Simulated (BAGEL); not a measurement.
**TiHOF3 (SMILES [OH][Ti]([F])([F])[F]) at HF/cc-pVDZ (density fitting with qzvpp-jkfit)**

What is the vertical ionisation energy of TiHOF3 at HF/cc-pVDZ (density fitting with qzvpp-jkfit)? 

The results are computed with BAGEL 1.2.2.

5 further runs of the same task are left out: 5 that didn't finish.

## (1) The system as given

The species is TiHOF3 (6 atoms), meant as a singlet with charge 0. As SMILES, `[OH][Ti]([F])([F])[F]`. The shape is that of a PBE0-D4/def2-TZVP optimisation.

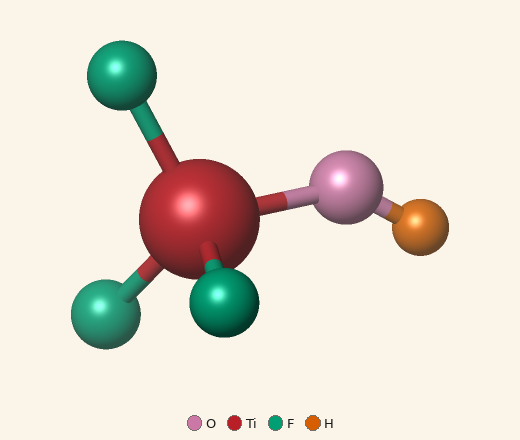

The structure, seen from a chosen angle (oxygen pink, titanium red, fluorine teal, hydrogen orange).

## (2) A single-point energy at HF/cc-pVDZ (density fitting with qzvpp-jkfit)

File job.json:

```json
{ "bagel" : [

{
  "title" : "molecule",
  "basis" : "cc-pvdz.json",
  "df_basis" : "qzvpp-jkfit",
  "angstrom" : "true",
  "geometry" : [
    { "atom" : "O", "xyz" : [      -0.850000,       0.554100,       0.860000 ] },
    { "atom" : "Ti", "xyz" : [       0.347100,      -0.222700,      -0.172700 ] },
    { "atom" : "F", "xyz" : [       1.621000,      -0.884700,       0.826900 ] },
    { "atom" : "F", "xyz" : [      -0.409700,      -1.495500,      -1.105300 ] },
    { "atom" : "F", "xyz" : [       1.008200,       0.944500,      -1.296700 ] },
    { "atom" : "H", "xyz" : [      -1.674500,       1.040400,       0.841700 ] }
  ]
},

{
  "title" : "hf"
},

{
  "title" : "print",
  "file" : "orbitals.molden",
  "orbitals" : "true"
}

]}
```

The basis set cc-pVDZ is read from a file made from the Basis Set Exchange's data (not shown).

Run with:

```
$ BAGEL_NUM_THREADS=1 BAGEL job.json > job.out
```

The log of the run:

```text
* using 1 threads per process

  ===============================================================
  ===============================================================

  *** Geometry ***

  { "atom" : "O", "xyz" : [     -1.606267,      1.047097,      1.625164 ] },
  { "atom" : "Ti", "xyz" : [      0.655924,     -0.420842,     -0.326356 ] },
  { "atom" : "F", "xyz" : [      3.063246,     -1.671841,      1.562615 ] },
  { "atom" : "F", "xyz" : [     -0.774221,     -2.826085,     -2.088714 ] },
  { "atom" : "F", "xyz" : [      1.905222,      1.784846,     -2.450408 ] },
  { "atom" : "H", "xyz" : [     -3.164346,      1.966071,      1.590582 ] },

  Number of auxiliary basis functions:      590

  Since a DF basis is specified, we compute 2- and 3-index integrals:
    o Being stored without compression. Storage requirement is 0.051 GB

  Number of basis functions:      104
  Number of electrons      :       58

    * METHOD: MOLECULE                             0.50

  *** RHF ***

  === Nuclear Repulsion ===
   330.3233350478

      * DIIS with orbital gradients will be used.

  === RHF iteration (cc-pvdz.json) ===
      0      -1221.81088917          0.02301366           0.14
      1      -1221.52116751          0.03693687           0.13
      2      -1222.44351891          0.00285044           0.13
      3      -1222.45285765          0.00052964           0.13
      4      -1222.45322029          0.00015061           0.13
      5      -1222.45326968          0.00006973           0.14
      6      -1222.45328006          0.00003331           0.14
      7      -1222.45328269          0.00000921           0.14
      8      -1222.45328299          0.00000299           0.14
      9      -1222.45328301          0.00000142           0.14
     10      -1222.45328301          0.00000051           0.13
     11      -1222.45328301          0.00000021           0.14
     12      -1222.45328301          0.00000006           0.14
     13      -1222.45328301          0.00000003           0.13
     14      -1222.45328301          0.00000001           0.13
     15      -1222.45328301          0.00000000           0.13
    * SCF iteration converged.

    * Permanent dipole moment:
           (    0.901745,    -0.550165,    -0.248896) a.u.

    * METHOD: HF                                   2.49

    * METHOD: PRINT                                0.03

  ===============================================================
```

Wall time 3.3 s (1 thread of Arm Neoverse V1, shared host); peak memory 0.18 GiB.

## (3) The doublet cation, same level

File job.json:

```json
{ "bagel" : [

{
  "title" : "molecule",
  "basis" : "cc-pvdz.json",
  "df_basis" : "qzvpp-jkfit",
  "angstrom" : "true",
  "geometry" : [
    { "atom" : "O", "xyz" : [   -0.850000,    0.554100,    0.860000 ] },
    { "atom" : "Ti", "xyz" : [    0.347100,   -0.222700,   -0.172700 ] },
    { "atom" : "F", "xyz" : [    1.621000,   -0.884700,    0.826900 ] },
    { "atom" : "F", "xyz" : [   -0.409700,   -1.495500,   -1.105300 ] },
    { "atom" : "F", "xyz" : [    1.008200,    0.944500,   -1.296700 ] },
    { "atom" : "H", "xyz" : [   -1.674500,    1.040400,    0.841700 ] }
  ]
},
{ "title" : "uhf", "charge" : 1, "nopen" : 1 },
{ "title" : "print", "file" : "orbitals.molden", "orbitals" : "true" }

]}
```

The basis set cc-pVDZ is read from a file made from the Basis Set Exchange's data (not shown).

Run with:

```
$ BAGEL_NUM_THREADS=1 BAGEL job.json > job.out
```

The log of the run:

```text
* using 1 threads per process

  ===============================================================
  ===============================================================

  *** Geometry ***

  { "atom" : "O", "xyz" : [     -1.606267,      1.047097,      1.625164 ] },
  { "atom" : "Ti", "xyz" : [      0.655924,     -0.420842,     -0.326356 ] },
  { "atom" : "F", "xyz" : [      3.063246,     -1.671841,      1.562615 ] },
  { "atom" : "F", "xyz" : [     -0.774221,     -2.826085,     -2.088714 ] },
  { "atom" : "F", "xyz" : [      1.905222,      1.784846,     -2.450408 ] },
  { "atom" : "H", "xyz" : [     -3.164346,      1.966071,      1.590582 ] },

  Number of auxiliary basis functions:      590

  Since a DF basis is specified, we compute 2- and 3-index integrals:
    o Being stored without compression. Storage requirement is 0.051 GB

  Number of basis functions:      104
  Number of electrons      :       58

    * METHOD: MOLECULE                             0.50

  *** Open-shell HF ***

  === Nuclear Repulsion ===
   330.3233350478

      * DIIS with orbital gradients will be used.

  === UHF iteration (cc-pvdz.json) ===
      0      -1221.44325032          0.04211340           0.27
      1      -1220.68895761          0.09048211           0.26
      2      -1221.15179775          0.05418172           0.26
      3      -1221.99415002          0.00737513           0.26
      4      -1222.01002565          0.00149006           0.26
      5      -1222.01086970          0.00038761           0.26
      6      -1222.01098935          0.00016436           0.26
      7      -1222.01101662          0.00009052           0.26
      8      -1222.01102305          0.00003897           0.26
      9      -1222.01102534          0.00001559           0.25
     10      -1222.01102566          0.00000409           0.26
     11      -1222.01102571          0.00000190           0.26
     12      -1222.01102574          0.00000107           0.26
     13      -1222.01102575          0.00000051           0.26
     14      -1222.01102576          0.00000030           0.26
     15      -1222.01102576          0.00000021           0.25
     16      -1222.01102576          0.00000016           0.25
     17      -1222.01102576          0.00000014           0.26
     18      -1222.01102576          0.00000014           0.27
     19      -1222.01102576          0.00000013           0.26
     20      -1222.01102576          0.00000013           0.26
     21      -1222.01102576          0.00000012           0.26
     22      -1222.01102576          0.00000010           0.26
     23      -1222.01102576          0.00000008           0.25
     24      -1222.01102576          0.00000006           0.25
     25      -1222.01102576          0.00000003           0.25
     26      -1222.01102576          0.00000002           0.25
     27      -1222.01102576          0.00000001           0.26
     28      -1222.01102576          0.00000001           0.26
    * SCF iteration converged.

    * S^2 (UHF) is 0.7561

    * Permanent dipole moment:
           (    2.389070,    -1.507415,    -1.425547) a.u.

    * METHOD: UHF                                  7.84

    * METHOD: PRINT                                0.03

  ===============================================================
```

Run time: 8.7 s. Hardware: 1 thread of Arm Neoverse V1, shared host; peak memory 0.18 GiB.

## (4) What came out

At HF/cc-pVDZ (density fitting with qzvpp-jkfit):

| quantity | value |
| --- | --- |
| singlet TiHOF3: total energy | -1222.45328 Eh |
| singlet TiHOF3: dipole moment | 2.76 D |
| singlet TiHOF3: HOMO energy | -15.21 eV |
| singlet TiHOF3: LUMO energy | 1.25 eV |
| singlet TiHOF3: HOMO–LUMO gap | 16.46 eV |
| doublet cation: total energy | -1222.01103 Eh |
| doublet cation: ⟨S²⟩ | 0.756 |
| vertical ionisation energy (to the doublet cation) | 12.034 eV |

What this shows: Removing an electron at fixed nuclei costs 12.03 eV (1161 kJ/mol). The negative HOMO energy of the first species, 15.21 eV, lies 3.17 eV above that difference.
